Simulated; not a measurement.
# Li interstitial in Si: how the atoms around it move

A Li interstitial in Si, a crystal with space group Fd3̄m: neutral, in a supercell of 65 atoms whose total spin moment was set to 1 μB. The atoms were relaxed with LDA.

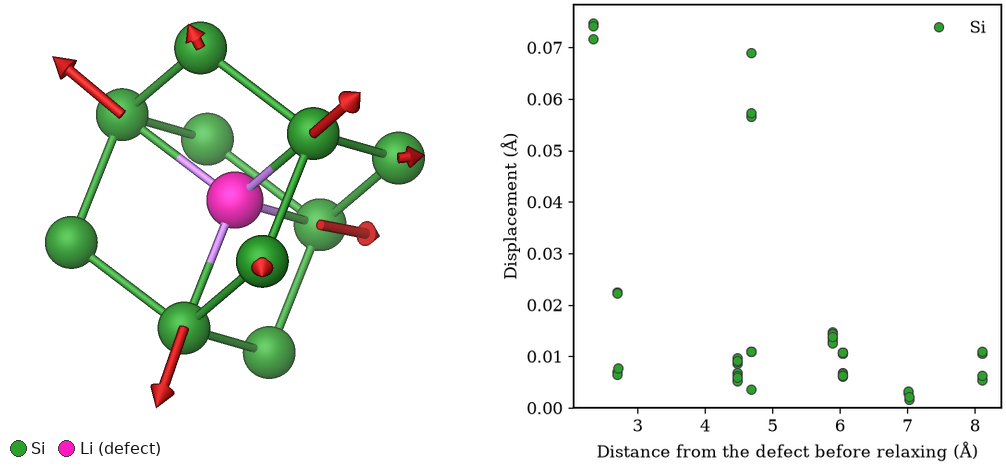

Left: the surroundings of the defect before relaxing, with arrows 20 times as long as the displacements. Right: how far each other atom moves.

The nearest neighbours of the Li atom are four Si. Their distance from it grows from 2.34 to 2.41 Å on average. The largest displacement of another atom is 0.07 Å; beyond 5.4 Å, half the shortest distance between a defect and its periodic image, no atom moves by more than 0.02 Å.

The run (relaxation of atoms, LDA, spin-polarised, LiSi64, 65 atoms, k-mesh 1×1×1, cutoff 420 eV) took 99 s on 4 threads of Arm Neoverse V2, shared host.
